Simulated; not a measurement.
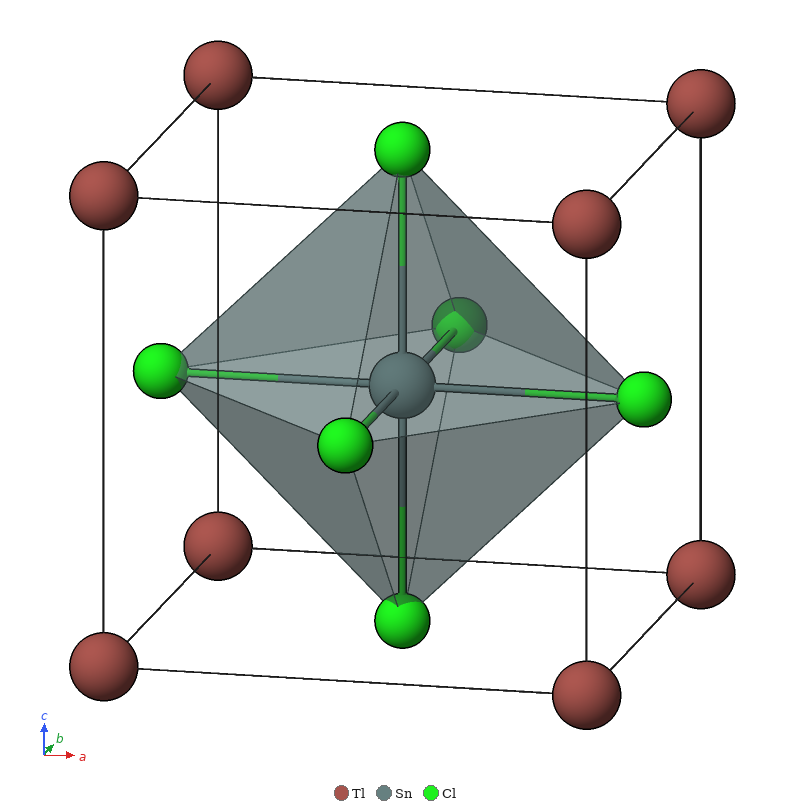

The image is a polyhedral drawing of a crystal, viewed slightly off an axis. The wireframe shows the conventional unit cell.

TlSnCl3, space group P4/mmm (No. 123), a = 5.517 Å, b = 5.517 Å, c = 5.407 Å, α = 90.00°, β = 90.00°, γ = 90.00°. The model was built from a structure type filled with these elements by a generator (whether the compound takes this form wasn't checked). The cell was then strained or its atoms displaced on purpose. A calculation with the program used it as input.

This one geometry was computed with an electronic-structure code (DFT, plane waves, PAW) at three levels of theory: PBE, r2SCAN and HSE06. It was relaxed with r2SCAN and then strained.

### How does the band gap change with the level of theory?

PBE: a gap of 0.44 eV, indirect; r2SCAN: a gap of 0.52 eV, indirect; HSE06: a gap of 0.93 eV, indirect.

### Collect the results in a table.

| level | cutoff (eV) | k-mesh of the run's cell | gap (eV) | pressure (GPa) |
| --- | --- | --- | --- | --- |
| PBE | 420 | 6×6×6 | 0.44 | 1.4 |
| r2SCAN | 500 | 6×6×6 | 0.52 | 0.4 |
| HSE06 | 420 | 4×4×4 | 0.93 | 1.2 |

Gaps are taken on the k-mesh, the band path or extra points of each run.

Wall-clock times with 5 atoms in the input: PBE single point, 4.5 s; r2SCAN single point, 9.6 s; HSE06 single point, 78 s. They ran on 4 threads of Arm Neoverse V1. The times give a sense of scale, and aren't a controlled comparison. The hosts were shared, so the times are rough. The program was a development build.
